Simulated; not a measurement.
**Single-point calculation of BSiPNH7**

The run: single-point calculation of BSiPNH7, SMILES BP(N)[SiH3]. Method and program: RKS PBE0-d3bj/aug-cc-pVDZ.

The geometry comes from this level: PBE0-D4/def2-TZVP.

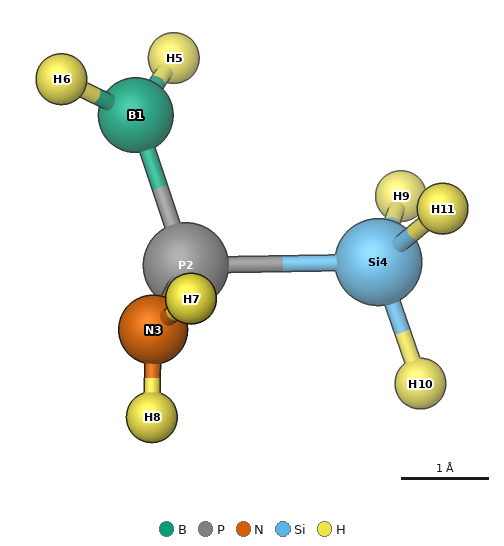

Figure 1. The input geometry (ball-and-stick view, seen at a tilt; atoms are numbered from 1 in the order of the input). Bond lengths as drawn: B–H 1.19 to 1.20 Å, B–P 1.82 Å, H–N 1.01 Å, H–Si 1.48 to 1.49 Å, N–P 1.70 Å and P–Si 2.24 Å.

The input:
```yaml
crystal:
  periodic: [true, true, true]
  atoms:
    - {symbol: B, position_ang: [-1.106542, 1.564354, 0.083569]}
    - {symbol: P, position_ang: [-0.723879, -0.207782, 0.280647]}
    - {symbol: N, position_ang: [-0.111027, -0.571156, 1.822375]}
    - {symbol: Si, position_ang: [0.757749, -0.734845, -1.315877]}
    - {symbol: H, position_ang: [-1.303863, 1.937289, -1.034517]}
    - {symbol: H, position_ang: [-1.273034, 2.281426, 1.022630]}
    - {symbol: H, position_ang: [0.780817, -0.181735, 2.086332]}
    - {symbol: H, position_ang: [-0.193958, -1.534591, 2.105238]}
    - {symbol: H, position_ang: [0.205776, -0.285772, -2.618732]}
    - {symbol: H, position_ang: [0.942878, -2.210275, -1.327797]}
    - {symbol: H, position_ang: [2.090583, -0.113813, -1.083167]}
basis:
  gaussian: {orbitals: aug-cc-pVDZ}
hamiltonian: {xc: {name: PBE0}, dispersion: d3bj, pseudopotentials: {relativity: scalar}}
scf: {lower_state_search: full}
output: {forces: true}
```

Hardware: 2 threads of Arm Neoverse V1, 23 GiB of memory available, shared host.

Launch command:
```bash
dft run in.yaml --threads 2 --pin off --events-out ev --progress --plain --max-ram 4352MiB
```

The program's output:
```
Error: YAML parse error: error: line 2 column 3: crystal: missing field `lattice` (a structure is typed as `lattice` and `atoms`, a molecule's as `atoms` in Å alone, or read from a run's directory, `checkpoint`)
 --> <input>:2:3
  |
1 | crystal:
2 |   periodic: [true, true, true]
  |   ^ crystal: missing field `lattice` (a structure is typed as `lattice` and `atoms`, a molecule's as `atoms` in Å alone, or read from a run's directory, `checkpoint`)
3 |   atoms:
4 |     - {symbol: B, position_ang: [-1.106542, 1.564354, 0.083569]}
  |
```

Outcome:

| quantity | value |
| --- | --- |
| outcome | refused by the program |

The input was spoiled on purpose: periodic. The program refused the input: “YAML parse error: error: line 2 column 3: crystal: missing field `lattice` (a structure is typed as `lattice` and `atoms`, a molecule's as `atoms` in Å alone, or read from a run's directory, `checkpoint`) --> <input>:2:3 | 1 | crystal: 2 | periodic: [true, true, true] | ^ crystal: missing field `lattice` (a structure …”

Run time: the run behind this (11 atoms in its input) lasted 0.05 s of wall time on 2 threads of Arm Neoverse V1. The machine was shared, so the time is rough. The program was a development build.
